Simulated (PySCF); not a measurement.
Run report: C2H7OPSi, excited-state calculation

C2H7OPSi, computed with TDDFT PBE0/def2-SVPD, vertical, gas phase, core orbitals frozen in the response (PySCF 2.14.0).

The geometry comes from this level: GFN2-xTB.

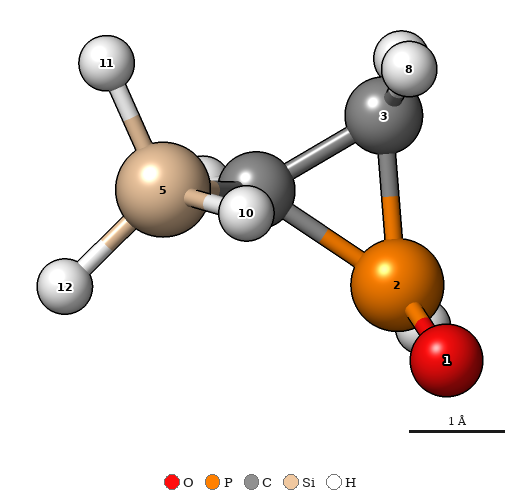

The input geometry (ball-and-stick view, seen at a tilt; atoms are numbered from 1 in the order of the input).

### The input
```
{"job": {"kind": "uv", "xc": "PBE0", "basis": "def2-SVPD", "nstates": 6, "ntriplets": 2}, "charge": 0, "multiplicity": 1}
O      0.269673     2.142592     1.163941
P     -0.733188     1.145609     0.781454
C     -0.592580    -0.614793     1.107780
C     -0.484352    -0.188883    -0.393570
Si     1.210923    -0.304705    -1.210839
H     -2.059494     1.528030     0.826856
H     -1.442317    -1.225670     1.373818
H      0.332480    -0.939926     1.566735
H     -1.338148    -0.481990    -0.989973
H      2.233687     0.259324    -0.338169
H      1.472979    -1.731205    -1.429991
H      1.131536     0.410932    -2.484069
```

The first line tells a small driver script what to run in PySCF; the rest is the geometry in Å.

Machine: 1 CPU thread, shared host.

Launched with:
```bash
OMP_NUM_THREADS=1 python <driver script> task.json out
```

### The program's output
```
coarse grid: 10848 points
cycle   1  E = -785.4758869413  dE =  7.438e-01  |g| = 8.384e-01  |ddm| = 4.509e+00
cycle   2  E = -784.8031248881  dE =  6.728e-01  |g| = 1.947e+00  |ddm| = 2.600e+00
cycle   3  E = -785.6155356665  dE = -8.124e-01  |g| = 1.909e-01  |ddm| = 2.003e+00
cycle   4  E = -785.6220970918  dE = -6.561e-03  |g| = 1.127e-01  |ddm| = 3.926e-01
cycle   5  E = -785.6255061912  dE = -3.409e-03  |g| = 1.009e-02  |ddm| = 1.557e-01
cycle   6  E = -785.6255316634  dE = -2.547e-05  |g| = 3.733e-03  |ddm| = 2.298e-02
cycle   7  E = -785.6255351236  dE = -3.460e-06  |g| = 1.114e-03  |ddm| = 6.735e-03
final grid: 95080 points
cycle   8  E = -785.7264333469  dE = -7.099e-06  |g| = 9.612e-03  |ddm| = 6.499e-02
cycle   9  E = -785.7263795038  dE =  5.384e-05  |g| = 1.826e-02  |ddm| = 2.738e-02
cycle  10  E = -785.7264540273  dE = -7.452e-05  |g| = 1.773e-03  |ddm| = 1.817e-02
cycle  11  E = -785.7264546942  dE = -6.669e-07  |g| = 1.916e-04  |ddm| = 2.009e-03
cycle  12  E = -785.7264547060  dE = -1.180e-08  |g| = 4.091e-05  |ddm| = 4.395e-04
cycle  13  E = -785.7264547063  dE = -3.822e-10  |g| = 2.116e-05  |ddm| = 1.025e-04
```

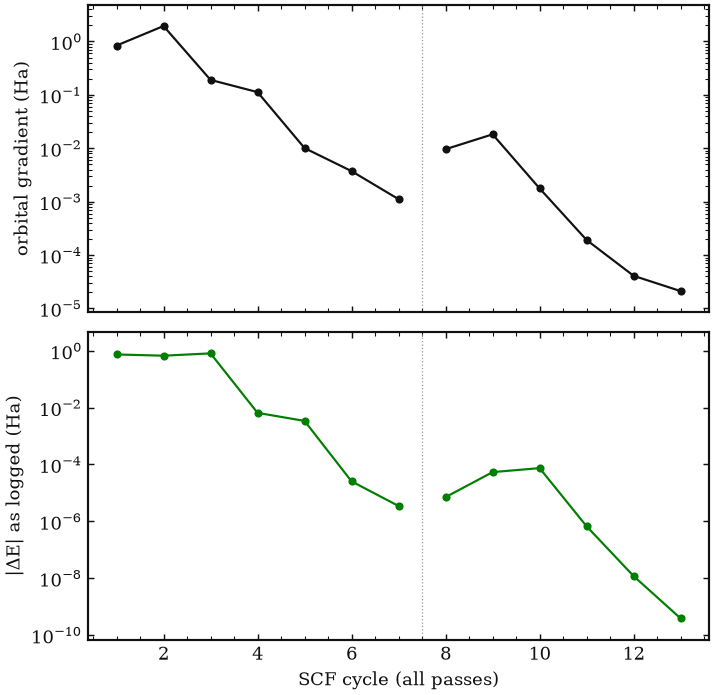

Convergence of the self-consistent field: orbital gradient and size of the energy change against the SCF cycle. The dotted line marks the change from a coarse to the final integration grid. The first 7 cycles use a coarse grid, the final grid takes over at cycle 8, and the field converges after 13 cycles in all.

```
converged SCF energy = -785.7264547063

Static polarisability (au): isotropic 74.543, principal 64.856 72.690 86.083

Singlet excitations
state   eV       nm        f      main configurations
  1   6.2258    199.1   0.00364   H->L 0.61, H->L+2 0.27
  2   6.5436    189.5   0.01143   H->L+2 0.45, H->L+1 0.34, H->L 0.11
  3   6.6387    186.8   0.03453   H->L+1 0.52, H->L 0.23, H->L+2 0.20
  4   6.8821    180.2   0.03474   H->L+3 0.73, H-1->L 0.14
  5   7.1785    172.7   0.07276   H-1->L 0.36, H-1->L+2 0.28, H->L+3 0.13
  6   7.2947    170.0   0.00587   H-1->L+1 0.75, H-1->L+3 0.13

Triplet excitations (Tamm-Dancoff, eV): 5.7396 5.9070
```

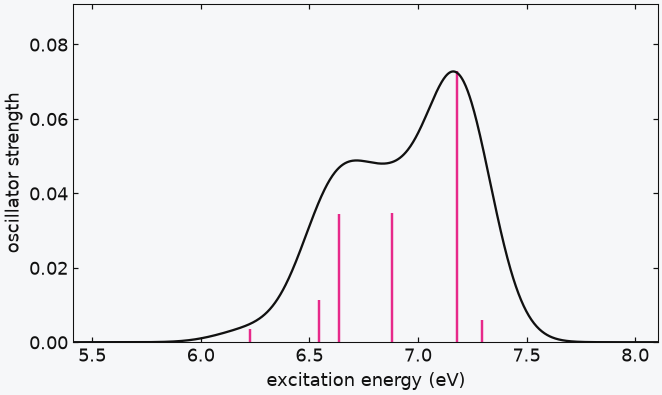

Computed excitations as sticks (degenerate states added up, dark ones marked on the axis), with a Gaussian envelope of 0.35 eV full width at half maximum, scaled to the tallest. Of the 6 states the lowest lies at 6.23 eV (f = 0.004); the strongest line is at 7.18 eV, or 173 nm (f = 0.073).

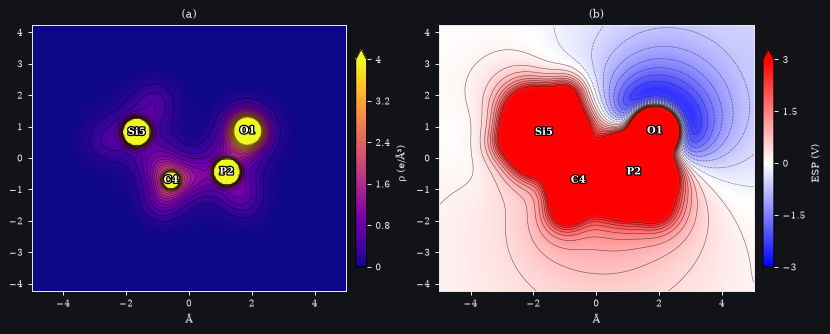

(a) total electron density; (b) molecular electrostatic potential on the plane of atoms O1, P2 and C4. P–O (1.46 Å): ρ at the midpoint is about 1.9 e/Å³. C–Si (1.89 Å): ρ is about 0.91 e/Å³ halfway.

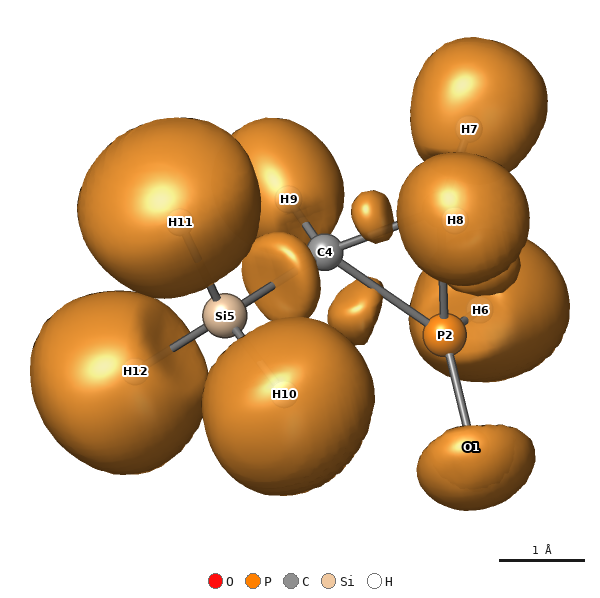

Isosurface of the electron localisation function at 0.85 (orange), seen at a tilt. Core shells and regions of very low density are left out. Along the contacts the grid gives the following. P–O (1.46 Å): the ELF peaks at about 0.80 between the atoms (a polar covalent bond). C–C (1.56 Å): the ELF peaks at about 0.90 between the atoms, which marks localised, shared-pair bonding.

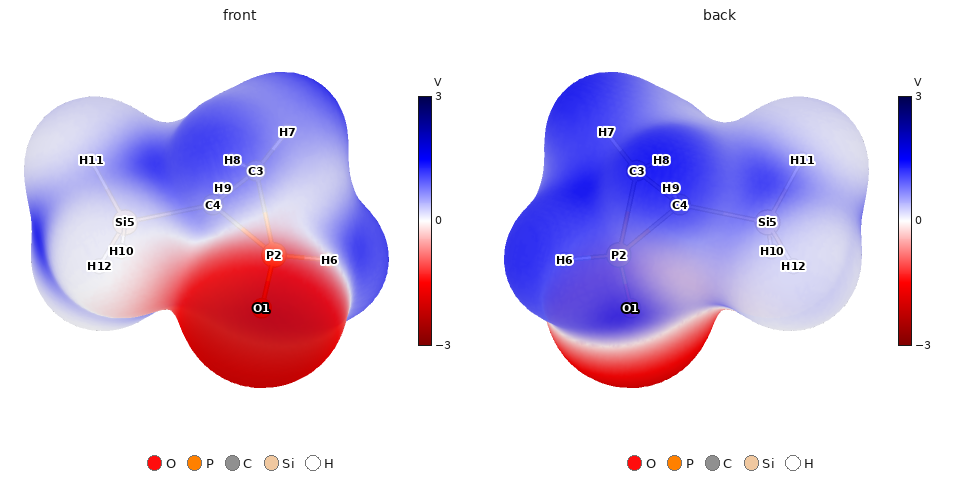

The electrostatic potential painted on the density surface at 0.002 e/bohr³, seen face on and from behind; the colour scale runs from red (negative) to blue (positive). Its dipole moment is 3.92 D.

### Summary

- outcome: converged
- total energy: −785.726455 hartree
- HOMO: −7.36 eV
- LUMO: 0.30 eV
- dipole moment: 3.92 D
- mean polarisability: 74.54 a.u.
- lowest singlet excitation: 6.23 eV
- wall time: 16 s
- peak memory: 0.71 GiB

Hardware used: one thread of Arm Neoverse V2. The machine was shared with other jobs.
